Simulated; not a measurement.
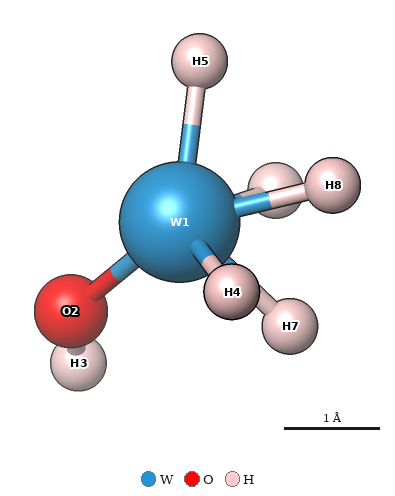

The starting structure (ball-and-stick view, seen at a tilt; atoms are numbered from 1 in the order of the input). Sticks mark near contacts. Bond lengths as drawn: H–O 0.97 Å, H–W 1.66 to 1.72 Å and O–W 1.89 Å.

WH$_{6}$O: molecular dynamics (part 1 of 4)

The run: molecular dynamics of WH$_{6}$O. Method and program: RKS B3LYP/def2-SVP.

It belongs to a series of runs on one base structure; here: dynamics from the start. Figures and captions count atoms from 1; the log counts them from 0 in places.

The input:
```yaml
crystal:
  periodic: [false, false, false]
  atoms:
    - { symbol: W, position_ang: [0.289762, 0.343213, 0.325105] }
    - { symbol: O, position_ang: [-0.28633, -0.061081, 2.076663] }
    - { symbol: H, position_ang: [-0.918225, -0.65422, 2.503967] }
    - { symbol: H, position_ang: [1.685417, -0.419251, -0.330807] }
    - { symbol: H, position_ang: [-0.378145, 1.709644, -0.473212] }
    - { symbol: H, position_ang: [-1.24061, 0.042131, -0.236681] }
    - { symbol: H, position_ang: [-0.166362, -1.206496, -0.053113] }
    - { symbol: H, position_ang: [0.104993, -0.035341, -1.314822] }
basis:
  gaussian: { orbitals: def2-SVP }
hamiltonian:
  xc: b3lyp
md:
  timestep: 0.5
  n_steps: 500
  ensemble: nvt_nose_hoover
  temperature: 1000.0
  initial_velocities: maxwell_boltzmann
  seed: 529796
  nose_hoover: { tau: 20.0, chain_length: 5 }
```

Launched with:
```bash
dft run input.yaml --threads 2 --pin off --max-ram 3072MiB --backend cpu --events-out ev --progress --plain --runs-dir out
```

The program's output:
```
Engine: dft, aarch64-unknown-linux-gnu
Functional definition: B3LYP
  parameter a0 = 0.2
  parameter ax = 0.72
  parameter ac = 0.81
  exchange = (1 - a0 - ax)*slater_x + ax*b88_x + a0*exact_x
  correlation = (1 - ac)*vwn_rpa_c + ac*lyp_c
827 factors; integrals over basis functions are off by at most 4.8e-4 eV
mean field evaluation 1: about -3962.6834 eV, gradient 5.1e1 eV
mean field evaluation 2: about -3930.7916 eV, gradient 1.4e2 eV
mean field evaluation 4: about -3967.5861 eV, gradient 8.0e0 eV
mean field evaluation 8: about -3967.7449 eV, gradient 2.3e-1 eV
mean field evaluation 16: about -3967.7450 eV, gradient 1.7e-5 eV
mean field -3967.74496697 eV, -145.8119381020 hartree, gradient 1.7e-5 eV, S^2 0.000000; 0 other end points of the search recorded, 0 dependent functions left out
the calculation of the forces begins
reference -3967.74524341 eV, -145.8119482608 hartree; 14, 14 occupied and 62, 62 virtual orbitals, 827 factors
md step     0: t =     0.00 fs  T =  1000.0 K  F+E_penalty+E_count = -3967.74496697 eV  E_kin = 0.775560 eV  conserved = -3966.96940697 eV  (27 SCF iters)
these checks for a lower state are left out or cut short: starts, cluster_reference, orbital_swaps, neighbouring_geometries, increment
827 factors; integrals over basis functions are off by at most 4.2e-4 eV
mean field -3967.72325845 eV, -145.8111403286 hartree, gradient 1.8e-5 eV, S^2 0.000000; 0 other end points of the search recorded, 0 dependent functions left out
the calculation of the forces begins
reference -3967.72353458 eV, -145.8111504762 hartree; 14, 14 occupied and 62, 62 virtual orbitals, 827 factors
md step     1: t =     0.50 fs  T =   972.5 K  F+E_penalty+E_count = -3967.72325845 eV  E_kin = 0.754201 eV  conserved = -3966.96906091 eV  (31 SCF iters)
[... from here on the SCF iterations and repeated set-up lines of each step are left out, up to the last step ...]
md step     2: t =     1.00 fs  T =   894.6 K  F+E_penalty+E_count = -3967.66217599 eV  E_kin = 0.693790 eV  conserved = -3966.96842266 eV  (31 SCF iters)
md step     3: t =     1.50 fs  T =   778.8 K  F+E_penalty+E_count = -3967.57143836 eV  E_kin = 0.604016 eV  conserved = -3966.96757592 eV  (30 SCF iters)
md step     4: t =     2.00 fs  T =   642.1 K  F+E_penalty+E_count = -3967.46421799 eV  E_kin = 0.498001 eV  conserved = -3966.96662231 eV  (30 SCF iters)
md step     5: t =     2.50 fs  T =   503.6 K  F+E_penalty+E_count = -3967.35542732 eV  E_kin = 0.390537 eV  conserved = -3966.96569428 eV  (31 SCF iters)
md step     6: t =     3.00 fs  T =   381.6 K  F+E_penalty+E_count = -3967.25957331 eV  E_kin = 0.295952 eV  conserved = -3966.96494379 eV  (29 SCF iters)
md step     7: t =     3.50 fs  T =   291.1 K  F+E_penalty+E_count = -3967.18838202 eV  E_kin = 0.225798 eV  conserved = -3966.96450295 eV  (29 SCF iters)
md step     8: t =     4.00 fs  T =   241.0 K  F+E_penalty+E_count = -3967.14877132 eV  E_kin = 0.186910 eV  conserved = -3966.96443613 eV  (28 SCF iters)
md step     9: t =     4.50 fs  T =   232.7 K  F+E_penalty+E_count = -3967.14186654 eV  E_kin = 0.180496 eV  conserved = -3966.96470991 eV  (28 SCF iters)
md step    10: t =     5.00 fs  T =   261.2 K  F+E_penalty+E_count = -3967.16345795 eV  E_kin = 0.202575 eV  conserved = -3966.96520957 eV  (28 SCF iters)
md step    11: t =     5.50 fs  T =   316.7 K  F+E_penalty+E_count = -3967.20568656 eV  E_kin = 0.245597 eV  conserved = -3966.96578703 eV  (28 SCF iters)
md step    12: t =     6.00 fs  T =   387.5 K  F+E_penalty+E_count = -3967.25925728 eV  E_kin = 0.300554 eV  conserved = -3966.96631599 eV  (28 SCF iters)
md step    13: t =     6.50 fs  T =   462.7 K  F+E_penalty+E_count = -3967.31537753 eV  E_kin = 0.358844 eV  conserved = -3966.96672544 eV  (28 SCF iters)
md step    14: t =     7.00 fs  T =   533.0 K  F+E_penalty+E_count = -3967.36691855 eV  E_kin = 0.413409 eV  conserved = -3966.96700400 eV  (30 SCF iters)
md step    15: t =     7.50 fs  T =   591.9 K  F+E_penalty+E_count = -3967.40872065 eV  E_kin = 0.459051 eV  conserved = -3966.96717916 eV  (31 SCF iters)
md step    16: t =     8.00 fs  T =   634.6 K  F+E_penalty+E_count = -3967.43729198 eV  E_kin = 0.492163 eV  conserved = -3966.96729535 eV  (31 SCF iters)
md step    17: t =     8.50 fs  T =   657.8 K  F+E_penalty+E_count = -3967.45024172 eV  E_kin = 0.510195 eV  conserved = -3966.96739204 eV  (31 SCF iters)
md step    18: t =     9.00 fs  T =   659.1 K  F+E_penalty+E_count = -3967.44576436 eV  E_kin = 0.511165 eV  conserved = -3966.96748734 eV  (28 SCF iters)
md step    19: t =     9.50 fs  T =   636.3 K  F+E_penalty+E_count = -3967.42242172 eV  E_kin = 0.493461 eV  conserved = -3966.96756545 eV  (31 SCF iters)
md step    20: t =    10.00 fs  T =   588.1 K  F+E_penalty+E_count = -3967.37942321 eV  E_kin = 0.456131 eV  conserved = -3966.96756560 eV  (30 SCF iters)
md step    21: t =    10.50 fs  T =   515.5 K  F+E_penalty+E_count = -3967.31755982 eV  E_kin = 0.399831 eV  conserved = -3966.96738038 eV  (29 SCF iters)
md step    22: t =    11.00 fs  T =   423.4 K  F+E_penalty+E_count = -3967.24077328 eV  E_kin = 0.328376 eV  conserved = -3966.96688679 eV  (29 SCF iters)
md step    23: t =    11.50 fs  T =   322.9 K  F+E_penalty+E_count = -3967.15786838 eV  E_kin = 0.250421 eV  conserved = -3966.96602413 eV  (26 SCF iters)
md step    24: t =    12.00 fs  T =   232.3 K  F+E_penalty+E_count = -3967.08320284 eV  E_kin = 0.180127 eV  conserved = -3966.96489989 eV  (28 SCF iters)
md step    25: t =    12.50 fs  T =   174.5 K  F+E_penalty+E_count = -3967.03483838 eV  E_kin = 0.135371 eV  conserved = -3966.96384429 eV  (28 SCF iters)
md step    26: t =    13.00 fs  T =   171.3 K  F+E_penalty+E_count = -3967.02947152 eV  E_kin = 0.132871 eV  conserved = -3966.96330717 eV  (27 SCF iters)
md step    27: t =    13.50 fs  T =   234.3 K  F+E_penalty+E_count = -3967.07570180 eV  E_kin = 0.181724 eV  conserved = -3966.96360368 eV  (28 SCF iters)
md step    28: t =    14.00 fs  T =   359.4 K  F+E_penalty+E_count = -3967.16926990 eV  E_kin = 0.278725 eV  conserved = -3966.96469316 eV  (29 SCF iters)
md step    29: t =    14.50 fs  T =   526.6 K  F+E_penalty+E_count = -3967.29342757 eV  E_kin = 0.408440 eV  conserved = -3966.96619401 eV  (30 SCF iters)
md step    30: t =    15.00 fs  T =   706.7 K  F+E_penalty+E_count = -3967.42433573 eV  E_kin = 0.548065 eV  conserved = -3966.96762304 eV  (30 SCF iters)
md step    31: t =    15.50 fs  T =   869.3 K  F+E_penalty+E_count = -3967.53822929 eV  E_kin = 0.674170 eV  conserved = -3966.96864171 eV  (30 SCF iters)
md step    32: t =    16.00 fs  T =   990.3 K  F+E_penalty+E_count = -3967.61681185 eV  E_kin = 0.768020 eV  conserved = -3966.96913746 eV  (30 SCF iters)
md step    33: t =    16.50 fs  T =  1054.8 K  F+E_penalty+E_count = -3967.64949180 eV  E_kin = 0.818043 eV  conserved = -3966.96915575 eV  (30 SCF iters)
md step    34: t =    17.00 fs  T =  1057.3 K  F+E_penalty+E_count = -3967.63321073 eV  E_kin = 0.819989 eV  conserved = -3966.96879363 eV  (30 SCF iters)
md step    35: t =    17.50 fs  T =  1000.6 K  F+E_penalty+E_count = -3967.57130444 eV  E_kin = 0.776058 eV  conserved = -3966.96813386 eV  (31 SCF iters)
md step    36: t =    18.00 fs  T =   894.7 K  F+E_penalty+E_count = -3967.47236226 eV  E_kin = 0.693898 eV  conserved = -3966.96723730 eV  (31 SCF iters)
md step    37: t =    18.50 fs  T =   755.2 K  F+E_penalty+E_count = -3967.34924549 eV  E_kin = 0.585681 eV  conserved = -3966.96617387 eV  (30 SCF iters)
md step    38: t =    19.00 fs  T =   602.0 K  F+E_penalty+E_count = -3967.21787758 eV  E_kin = 0.466886 eV  conserved = -3966.96505709 eV  (29 SCF iters)
md step    39: t =    19.50 fs  T =   457.0 K  F+E_penalty+E_count = -3967.09535241 eV  E_kin = 0.354423 eV  conserved = -3966.96405242 eV  (31 SCF iters)
md step    40: t =    20.00 fs  T =   340.4 K  F+E_penalty+E_count = -3966.99727248 eV  E_kin = 0.264001 eV  conserved = -3966.96334532 eV  (28 SCF iters)
md step    41: t =    20.50 fs  T =   267.2 K  F+E_penalty+E_count = -3966.93482606 eV  E_kin = 0.207247 eV  conserved = -3966.96307084 eV  (30 SCF iters)
md step    42: t =    21.00 fs  T =   244.4 K  F+E_penalty+E_count = -3966.91261206 eV  E_kin = 0.189525 eV  conserved = -3966.96324937 eV  (30 SCF iters)
md step    43: t =    21.50 fs  T =   269.9 K  F+E_penalty+E_count = -3966.92816958 eV  E_kin = 0.209360 eV  conserved = -3966.96376992 eV  (30 SCF iters)
md step    44: t =    22.00 fs  T =   334.9 K  F+E_penalty+E_count = -3966.97347683 eV  E_kin = 0.259733 eV  conserved = -3966.96444011 eV  (28 SCF iters)
md step    45: t =    22.50 fs  T =   426.3 K  F+E_penalty+E_count = -3967.03772616 eV  E_kin = 0.330642 eV  conserved = -3966.96507315 eV  (31 SCF iters)
md step    46: t =    23.00 fs  T =   530.9 K  F+E_penalty+E_count = -3967.11014126 eV  E_kin = 0.411766 eV  conserved = -3966.96555601 eV  (31 SCF iters)
md step    47: t =    23.50 fs  T =   637.3 K  F+E_penalty+E_count = -3967.18181286 eV  E_kin = 0.494276 eV  conserved = -3966.96587016 eV  (31 SCF iters)
md step    48: t =    24.00 fs  T =   736.7 K  F+E_penalty+E_count = -3967.24619549 eV  E_kin = 0.571393 eV  conserved = -3966.96606866 eV  (32 SCF iters)
md step    49: t =    24.50 fs  T =   822.5 K  F+E_penalty+E_count = -3967.29853738 eV  E_kin = 0.637924 eV  conserved = -3966.96623347 eV  (32 SCF iters)
md step    50: t =    25.00 fs  T =   888.8 K  F+E_penalty+E_count = -3967.33482329 eV  E_kin = 0.689297 eV  conserved = -3966.96643804 eV  (31 SCF iters)
md step    51: t =    25.50 fs  T =   929.2 K  F+E_penalty+E_count = -3967.35080856 eV  E_kin = 0.720671 eV  conserved = -3966.96671667 eV  (31 SCF iters)
md step    52: t =    26.00 fs  T =   936.9 K  F+E_penalty+E_count = -3967.34162554 eV  E_kin = 0.726594 eV  conserved = -3966.96703940 eV  (31 SCF iters)
md step    53: t =    26.50 fs  T =   904.7 K  F+E_penalty+E_count = -3967.30236433 eV  E_kin = 0.701645 eV  conserved = -3966.96728894 eV  (31 SCF iters)
md step    54: t =    27.00 fs  T =   828.3 K  F+E_penalty+E_count = -3967.22995991 eV  E_kin = 0.642373 eV  conserved = -3966.96725099 eV  (32 SCF iters)
md step    55: t =    27.50 fs  T =   709.9 K  F+E_penalty+E_count = -3967.12645559 eV  E_kin = 0.550599 eV  conserved = -3966.96665641 eV  (31 SCF iters)
md step    56: t =    28.00 fs  T =   563.8 K  F+E_penalty+E_count = -3967.00289952 eV  E_kin = 0.437259 eV  conserved = -3966.96532270 eV  (30 SCF iters)
md step    57: t =    28.50 fs  T =   418.6 K  F+E_penalty+E_count = -3966.88166762 eV  E_kin = 0.324612 eV  conserved = -3966.96339039 eV  (28 SCF iters)
md step    58: t =    29.00 fs  T =   314.0 K  F+E_penalty+E_count = -3966.79379663 eV  E_kin = 0.243503 eV  conserved = -3966.96148556 eV  (28 SCF iters)
md step    59: t =    29.50 fs  T =   288.7 K  F+E_penalty+E_count = -3966.76927321 eV  E_kin = 0.223883 eV  conserved = -3966.96051494 eV  (28 SCF iters)
md step    60: t =    30.00 fs  T =   363.3 K  F+E_penalty+E_count = -3966.82350055 eV  E_kin = 0.281748 eV  conserved = -3966.96106620 eV  (28 SCF iters)
md step    61: t =    30.50 fs  T =   529.3 K  F+E_penalty+E_count = -3966.94849727 eV  E_kin = 0.410500 eV  conserved = -3966.96291987 eV  (28 SCF iters)
md step    62: t =    31.00 fs  T =   752.0 K  F+E_penalty+E_count = -3967.11570846 eV  E_kin = 0.583200 eV  conserved = -3966.96521150 eV  (31 SCF iters)
md step    63: t =    31.50 fs  T =   985.2 K  F+E_penalty+E_count = -3967.28840197 eV  E_kin = 0.764060 eV  conserved = -3966.96706884 eV  (31 SCF iters)
md step    64: t =    32.00 fs  T =  1187.8 K  F+E_penalty+E_count = -3967.43486540 eV  E_kin = 0.921206 eV  conserved = -3966.96807784 eV  (31 SCF iters)
md step    65: t =    32.50 fs  T =  1333.2 K  F+E_penalty+E_count = -3967.53545550 eV  E_kin = 1.033996 eV  conserved = -3966.96829208 eV  (31 SCF iters)
md step    66: t =    33.00 fs  T =  1410.3 K  F+E_penalty+E_count = -3967.58278707 eV  E_kin = 1.093800 eV  conserved = -3966.96798410 eV  (31 SCF iters)
md step    67: t =    33.50 fs  T =  1419.6 K  F+E_penalty+E_count = -3967.57827934 eV  E_kin = 1.101013 eV  conserved = -3966.96742317 eV  (32 SCF iters)
md step    68: t =    34.00 fs  T =  1368.6 K  F+E_penalty+E_count = -3967.52831773 eV  E_kin = 1.061420 eV  conserved = -3966.96677419 eV  (30 SCF iters)
md step    69: t =    34.50 fs  T =  1268.2 K  F+E_penalty+E_count = -3967.44167884 eV  E_kin = 0.983601 eV  conserved = -3966.96609383 eV  (31 SCF iters)
md step    70: t =    35.00 fs  T =  1131.8 K  F+E_penalty+E_count = -3967.32845534 eV  E_kin = 0.877740 eV  conserved = -3966.96536666 eV  (31 SCF iters)
md step    71: t =    35.50 fs  T =   974.1 K  F+E_penalty+E_count = -3967.20001211 eV  E_kin = 0.755437 eV  conserved = -3966.96455797 eV  (31 SCF iters)
md step    72: t =    36.00 fs  T =   812.1 K  F+E_penalty+E_count = -3967.06921802 eV  E_kin = 0.629801 eV  conserved = -3966.96367010 eV  (31 SCF iters)
md step    73: t =    36.50 fs  T =   664.1 K  F+E_penalty+E_count = -3966.95013635 eV  E_kin = 0.515055 eV  conserved = -3966.96278694 eV  (31 SCF iters)
md step    74: t =    37.00 fs  T =   548.1 K  F+E_penalty+E_count = -3966.85657088 eV  E_kin = 0.425070 eV  conserved = -3966.96207333 eV  (33 SCF iters)
md step    75: t =    37.50 fs  T =   478.2 K  F+E_penalty+E_count = -3966.79951753 eV  E_kin = 0.370896 eV  conserved = -3966.96171114 eV  (30 SCF iters)
md step    76: t =    38.00 fs  T =   461.8 K  F+E_penalty+E_count = -3966.78445447 eV  E_kin = 0.358164 eV  conserved = -3966.96180017 eV  (29 SCF iters)
md step    77: t =    38.50 fs  T =   497.3 K  F+E_penalty+E_count = -3966.80987225 eV  E_kin = 0.385687 eV  conserved = -3966.96229196 eV  (32 SCF iters)
md step    78: t =    39.00 fs  T =   575.2 K  F+E_penalty+E_count = -3966.86796657 eV  E_kin = 0.446091 eV  conserved = -3966.96301160 eV  (30 SCF iters)
md step    79: t =    39.50 fs  T =   681.1 K  F+E_penalty+E_count = -3966.94719839 eV  E_kin = 0.528238 eV  conserved = -3966.96375026 eV  (32 SCF iters)
md step    80: t =    40.00 fs  T =   799.7 K  F+E_penalty+E_count = -3967.03541381 eV  E_kin = 0.620204 eV  conserved = -3966.96436075 eV  (31 SCF iters)
md step    81: t =    40.50 fs  T =   917.4 K  F+E_penalty+E_count = -3967.12213959 eV  E_kin = 0.711527 eV  conserved = -3966.96480092 eV  (31 SCF iters)
md step    82: t =    41.00 fs  T =  1023.8 K  F+E_penalty+E_count = -3967.19939041 eV  E_kin = 0.794042 eV  conserved = -3966.96511631 eV  (31 SCF iters)
md step    83: t =    41.50 fs  T =  1110.8 K  F+E_penalty+E_count = -3967.26118338 eV  E_kin = 0.861481 eV  conserved = -3966.96539383 eV  (31 SCF iters)
md step    84: t =    42.00 fs  T =  1171.3 K  F+E_penalty+E_count = -3967.30242996 eV  E_kin = 0.908446 eV  conserved = -3966.96570826 eV  (31 SCF iters)
md step    85: t =    42.50 fs  T =  1198.5 K  F+E_penalty+E_count = -3967.31797192 eV  E_kin = 0.929523 eV  conserved = -3966.96608315 eV  (31 SCF iters)
md step    86: t =    43.00 fs  T =  1185.1 K  F+E_penalty+E_count = -3967.30238888 eV  E_kin = 0.919145 eV  conserved = -3966.96645691 eV  (32 SCF iters)
md step    87: t =    43.50 fs  T =  1125.2 K  F+E_penalty+E_count = -3967.25105954 eV  E_kin = 0.872696 eV  conserved = -3966.96666458 eV  (32 SCF iters)
md step    88: t =    44.00 fs  T =  1017.4 K  F+E_penalty+E_count = -3967.16270821 eV  E_kin = 0.789057 eV  conserved = -3966.96645119 eV  (31 SCF iters)
md step    89: t =    44.50 fs  T =   869.4 K  F+E_penalty+E_count = -3967.04313354 eV  E_kin = 0.674253 eV  conserved = -3966.96555535 eV  (32 SCF iters)
md step    90: t =    45.00 fs  T =   702.4 K  F+E_penalty+E_count = -3966.90872438 eV  E_kin = 0.544765 eV  conserved = -3966.96390289 eV  (31 SCF iters)
md step    91: t =    45.50 fs  T =   551.6 K  F+E_penalty+E_count = -3966.78693202 eV  E_kin = 0.427783 eV  conserved = -3966.96183561 eV  (31 SCF iters)
md step    92: t =    46.00 fs  T =   458.4 K  F+E_penalty+E_count = -3966.71058107 eV  E_kin = 0.355509 eV  conserved = -3966.96014934 eV  (30 SCF iters)
md step    93: t =    46.50 fs  T =   455.9 K  F+E_penalty+E_count = -3966.70585800 eV  E_kin = 0.353595 eV  conserved = -3966.95971310 eV  (31 SCF iters)
md step    94: t =    47.00 fs  T =   553.3 K  F+E_penalty+E_count = -3966.77964455 eV  E_kin = 0.429110 eV  conserved = -3966.96083657 eV  (31 SCF iters)
md step    95: t =    47.50 fs  T =   730.0 K  F+E_penalty+E_count = -3966.91500317 eV  E_kin = 0.566169 eV  conserved = -3966.96299177 eV  (29 SCF iters)
md step    96: t =    48.00 fs  T =   944.8 K  F+E_penalty+E_count = -3967.07864731 eV  E_kin = 0.732786 eV  conserved = -3966.96520905 eV  (31 SCF iters)
md step    97: t =    48.50 fs  T =  1152.9 K  F+E_penalty+E_count = -3967.23504248 eV  E_kin = 0.894157 eV  conserved = -3966.96672561 eV  (31 SCF iters)
md step    98: t =    49.00 fs  T =  1320.4 K  F+E_penalty+E_count = -3967.35806503 eV  E_kin = 1.024014 eV  conserved = -3966.96730279 eV  (31 SCF iters)
md step    99: t =    49.50 fs  T =  1430.2 K  F+E_penalty+E_count = -3967.43533727 eV  E_kin = 1.109230 eV  conserved = -3966.96712141 eV  (31 SCF iters)
md step   100: t =    50.00 fs  T =  1480.6 K  F+E_penalty+E_count = -3967.46626051 eV  E_kin = 1.148313 eV  conserved = -3966.96652789 eV  (31 SCF iters)
md step   101: t =    50.50 fs  T =  1478.9 K  F+E_penalty+E_count = -3967.45725136 eV  E_kin = 1.146964 eV  conserved = -3966.96583689 eV  (32 SCF iters)
md step   102: t =    51.00 fs  T =  1435.8 K  F+E_penalty+E_count = -3967.41709760 eV  E_kin = 1.113557 eV  conserved = -3966.96524895 eV  (31 SCF iters)
md step   103: t =    51.50 fs  T =  1361.6 K  F+E_penalty+E_count = -3967.35386077 eV  E_kin = 1.056037 eV  conserved = -3966.96483082 eV  (31 SCF iters)
md step   104: t =    52.00 fs  T =  1264.5 K  F+E_penalty+E_count = -3967.27372871 eV  E_kin = 0.980703 eV  conserved = -3966.96452970 eV  (33 SCF iters)
md step   105: t =    52.50 fs  T =  1151.1 K  F+E_penalty+E_count = -3967.18163437 eV  E_kin = 0.892735 eV  conserved = -3966.96421669 eV  (32 SCF iters)
md step   106: t =    53.00 fs  T =  1028.7 K  F+E_penalty+E_count = -3967.08298414 eV  E_kin = 0.797814 eV  conserved = -3966.96375897 eV  (32 SCF iters)
md step   107: t =    53.50 fs  T =   907.5 K  F+E_penalty+E_count = -3966.98543924 eV  E_kin = 0.703801 eV  conserved = -3966.96309685 eV  (32 SCF iters)
md step   108: t =    54.00 fs  T =   801.2 K  F+E_penalty+E_count = -3966.89961751 eV  E_kin = 0.621382 eV  conserved = -3966.96229588 eV  (32 SCF iters)
md step   109: t =    54.50 fs  T =   725.9 K  F+E_penalty+E_count = -3966.83798732 eV  E_kin = 0.562972 eV  conserved = -3966.96154105 eV  (31 SCF iters)
md step   110: t =    55.00 fs  T =   696.3 K  F+E_penalty+E_count = -3966.81207058 eV  E_kin = 0.540013 eV  conserved = -3966.96106453 eV  (33 SCF iters)
md step   111: t =    55.50 fs  T =   721.6 K  F+E_penalty+E_count = -3966.82902421 eV  E_kin = 0.559677 eV  conserved = -3966.96103315 eV  (31 SCF iters)
md step   112: t =    56.00 fs  T =   802.7 K  F+E_penalty+E_count = -3966.88921050 eV  E_kin = 0.622518 eV  conserved = -3966.96146080 eV  (33 SCF iters)
md step   113: t =    56.50 fs  T =   931.2 K  F+E_penalty+E_count = -3966.98598966 eV  E_kin = 0.722223 eV  conserved = -3966.96220605 eV  (33 SCF iters)
md step   114: t =    57.00 fs  T =  1092.8 K  F+E_penalty+E_count = -3967.10776441 eV  E_kin = 0.847498 eV  conserved = -3966.96305684 eV  (28 SCF iters)
md step   115: t =    57.50 fs  T =  1270.1 K  F+E_penalty+E_count = -3967.24109487 eV  E_kin = 0.985025 eV  conserved = -3966.96383740 eV  (33 SCF iters)
md step   116: t =    58.00 fs  T =  1446.7 K  F+E_penalty+E_count = -3967.37336254 eV  E_kin = 1.122037 eV  conserved = -3966.96447011 eV  (33 SCF iters)
md step   117: t =    58.50 fs  T =  1608.7 K  F+E_penalty+E_count = -3967.49407004 eV  E_kin = 1.247646 eV  conserved = -3966.96497165 eV  (33 SCF iters)
md step   118: t =    59.00 fs  T =  1744.4 K  F+E_penalty+E_count = -3967.59478804 eV  E_kin = 1.352891 eV  conserved = -3966.96540759 eV  (33 SCF iters)
md step   119: t =    59.50 fs  T =  1844.0 K  F+E_penalty+E_count = -3967.66839557 eV  E_kin = 1.430119 eV  conserved = -3966.96583262 eV  (31 SCF iters)
md step   120: t =    60.00 fs  T =  1898.6 K  F+E_penalty+E_count = -3967.70846389 eV  E_kin = 1.472493 eV  conserved = -3966.96624328 eV  (31 SCF iters)
md step   121: t =    60.50 fs  T =  1901.0 K  F+E_penalty+E_count = -3967.70949591 eV  E_kin = 1.474353 eV  conserved = -3966.96654539 eV  (32 SCF iters)
```

Cost: the B3LYP/def2-SVP dynamics run behind this (8 atoms in its input) took 14 min (wall time) on 2 threads of Arm Neoverse V1, with a peak memory of 0.14 GiB. The host was shared, so the time is rough. The program was a development build.
